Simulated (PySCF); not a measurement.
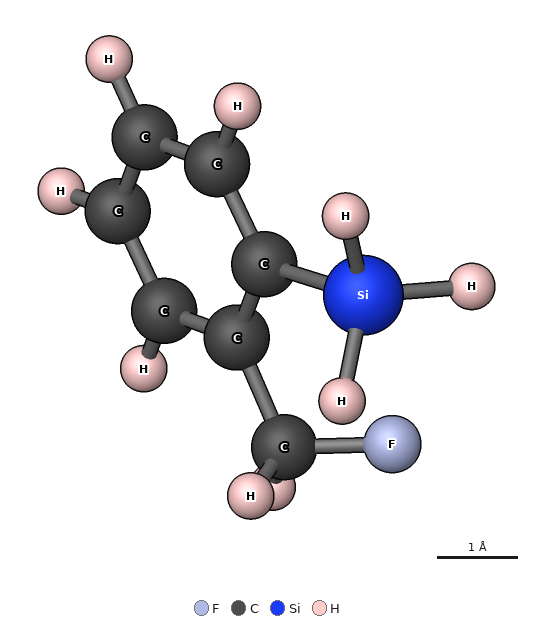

**Figure 1.** The input geometry (ball-and-stick view, seen at a tilt). Bond lengths as drawn: C–C 1.38 to 1.50 Å, C–F 1.38 Å, C–H 1.08 to 1.10 Å, C–Si 1.89 Å and H–Si 1.46 to 1.47 Å.

**NMR shielding calculation of C₇H₉FSi**

System: C₇H₉FSi.
Method: GIAO PBE0/pcSseg-1 NMR shielding, non-relativistic, gas phase (PySCF 2.14.0).

The geometry comes from this level: GFN2-xTB. Figures and captions count atoms from 1; the log counts them from 0 in places.

Log:
```
coarse grid: 15896 points
cycle   1  E = -660.7726729744  dE =  1.320e+00  |g| = 5.148e-01  |ddm| = 4.130e+00
cycle   2  E = -660.7455358160  dE =  2.714e-02  |g| = 6.775e-01  |ddm| = 1.190e+00
cycle   3  E = -660.8265270684  dE = -8.099e-02  |g| = 6.997e-02  |ddm| = 6.272e-01
cycle   4  E = -660.8271536848  dE = -6.266e-04  |g| = 4.069e-02  |ddm| = 1.051e-01
cycle   5  E = -660.8275658978  dE = -4.122e-04  |g| = 1.066e-02  |ddm| = 5.877e-02
cycle   6  E = -660.8275924329  dE = -2.654e-05  |g| = 4.101e-03  |ddm| = 1.420e-02
cycle   7  E = -660.8275966900  dE = -4.257e-06  |g| = 4.822e-04  |ddm| = 4.569e-03
final grid: 150336 points
cycle   8  E = -660.8865850500  dE = -4.211e-05  |g| = 7.469e-03  |ddm| = 5.539e-02
cycle   9  E = -660.8865809607  dE =  4.089e-06  |g| = 8.885e-03  |ddm| = 1.964e-02
cycle  10  E = -660.8865993490  dE = -1.839e-05  |g| = 1.080e-03  |ddm| = 1.043e-02
cycle  11  E = -660.8865995230  dE = -1.740e-07  |g| = 2.691e-04  |ddm| = 1.119e-03
cycle  12  E = -660.8865995340  dE = -1.102e-08  |g| = 1.047e-04  |ddm| = 3.008e-04
cycle  13  E = -660.8865995367  dE = -2.651e-09  |g| = 3.686e-05  |ddm| = 1.489e-04
cycle  14  E = -660.8865995370  dE = -3.470e-10  |g| = 8.961e-06  |ddm| = 4.848e-05
```

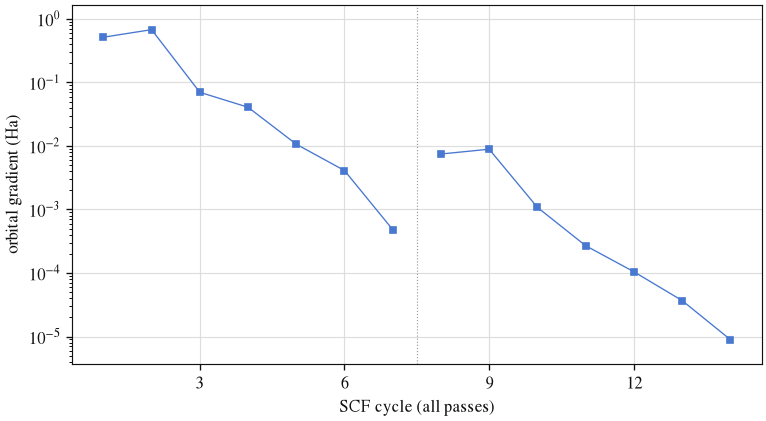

**Figure 2.** Convergence of the self-consistent field: orbital gradient against the SCF cycle. The dotted line marks the change from a coarse to the final integration grid. The first 7 cycles use a coarse grid, the final grid takes over at cycle 8, and the field converges after 14 cycles in all.

```
converged SCF energy = -660.8865995370

GIAO shielding tensors (ppm)
atom      isotropic    diamagn.    paramagn.     s11        s22        s33       span
  0 F      411.887     474.479     -62.592    377.185    390.326    468.151     90.965
  1 C       97.132     241.292    -144.161     62.960     84.164    144.272     81.311
  2 C       37.642     261.722    -224.080    -67.446     13.571    166.801    234.247
  3 C       55.375     251.622    -196.247    -50.181     48.445    167.860    218.041
  4 C       51.734     254.853    -203.120    -58.313     35.350    178.164    236.477
  5 C       53.672     254.272    -200.601    -57.129     40.183    177.960    235.089
  6 C       43.586     252.445    -208.858    -72.009     35.339    167.429    239.437
  7 C       50.304     256.414    -206.110    -44.246      1.953    193.204    237.451
  8 Si     418.878     881.338    -462.460    374.148    426.898    455.589     81.442
  9 H       25.695      28.990      -3.295     22.885     25.577     28.624      5.738
 10 H       26.120      29.055      -2.936     21.020     26.587     30.752      9.732
 11 H       24.273      32.374      -8.101     20.571     23.899     28.350      7.780
 12 H       24.050      29.973      -5.924     20.690     24.683     26.776      6.086
 13 H       24.082      30.205      -6.123     20.697     24.646     26.902      6.205
 14 H       23.724      32.191      -8.466     19.602     22.958     28.613      9.011
 15 H       27.395      29.440      -2.045     23.190     26.554     32.443      9.253
 16 H       27.096      29.417      -2.321     22.910     26.951     31.426      8.516
 17 H       27.018      28.993      -1.975     23.128     26.005     31.921      8.794
```

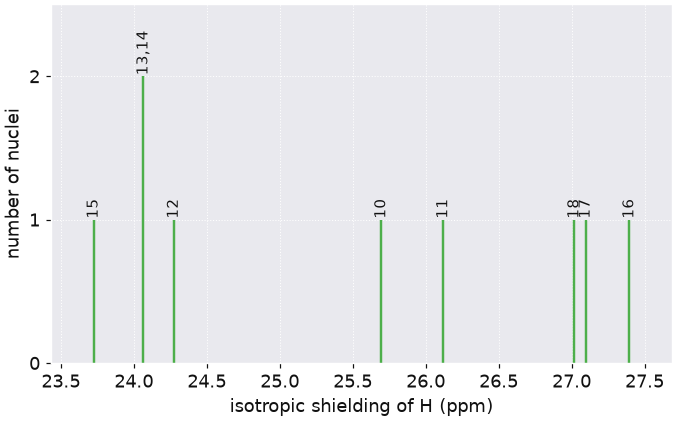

**Figure 3.** Isotropic shieldings of the hydrogen nuclei in this fixed geometry, labelled by atom number; shielding grows to the right, so chemical shift grows to the left. The least shielded is H15 (23.7 ppm), the most shielded H16 (27.4 ppm).

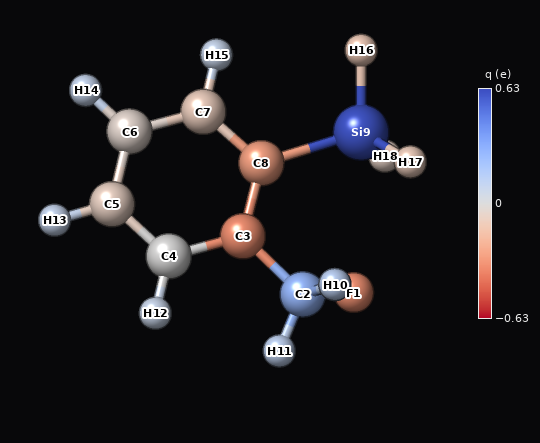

**Figure 4.** Mulliken charges, as the colour of each atom (ball-and-stick view, seen at a tilt; atoms are numbered from 1 in the order of the input). By element: F −0.33, C −0.34 to +0.27, Si +0.60 and H −0.12 to +0.13 e.

The run was set up as follows.

Input file:
```
{"job": {"xc": "PBE0", "basis": "pcSseg-1", "kind": "nmr", "pop": true}, "charge": 0, "multiplicity": 1}
F      1.510032    -2.184125    -0.416796
C      0.461325    -1.984694     0.454190
C     -0.266896    -0.704994     0.155920
C     -1.655078    -0.711534     0.142174
C     -2.361702     0.450195    -0.111464
C     -1.674902     1.625080    -0.362952
C     -0.292378     1.626757    -0.350429
C      0.440634     0.473221    -0.088259
Si     2.332262     0.547025    -0.097203
H      0.899448    -1.964677     1.460071
H     -0.196965    -2.853891     0.356478
H     -2.187152    -1.633292     0.333119
H     -3.441514     0.435746    -0.118232
H     -2.216571     2.536864    -0.568603
H      0.237131     2.548459    -0.544763
H      2.690336     1.962148     0.054360
H      2.861975    -0.192546     1.050486
H      2.851255     0.030575    -1.359753
```

The first line tells a small driver script what to run in PySCF; the rest is the geometry in Å.

Launched with:
```bash
OMP_NUM_THREADS=1 python <driver script> task.json out
```

Results in brief:

| quantity | value |
| --- | --- |
| outcome | converged |
| total energy | −660.886600 hartree |
| HOMO | −7.46 eV |
| LUMO | −0.79 eV |
| dipole moment | 2.10 D |
| isotropic shielding, F | 411.9 ppm |
| isotropic shielding, C | 37.6 to 97.1 ppm |
| isotropic shielding, Si | 418.9 ppm |
| isotropic shielding, H | 23.7 to 27.4 ppm |
| hardware | 1 CPU thread, shared host |
| wall time | 33 s |
| peak memory | 1 GiB |

Hardware used: one thread of Arm Neoverse V1. The machine was shared with other jobs.
